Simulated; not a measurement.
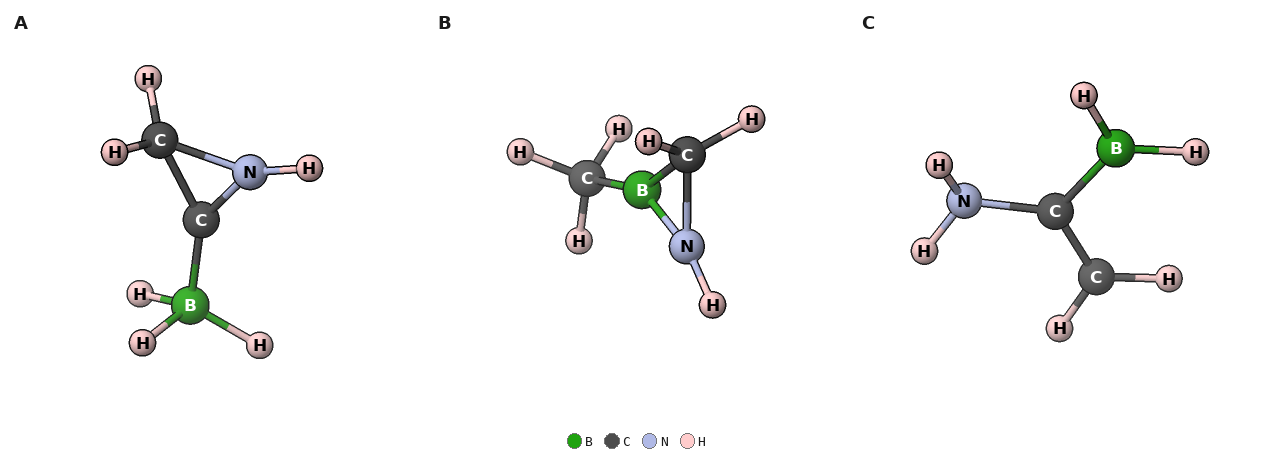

3 stationary structures of one formula. Geometries: PBE-D4/def2-SVP. Electronic energies: PBE-D4/def2-SVP, without zero-point energy. No frequency run is at hand to confirm each as a minimum. Each is one conformer, not always the lowest.

Question: Which structure is the most stable?

Answer: B is lowest; C lies 0.963 eV above it, A lies 2.410 eV above it.

Time and hardware: 3 timed runs behind this (inputs of 10 atoms) took 19 to 23 s of wall time each, on 2 threads of Arm Neoverse V2. The hosts were shared, and the program was a development build.
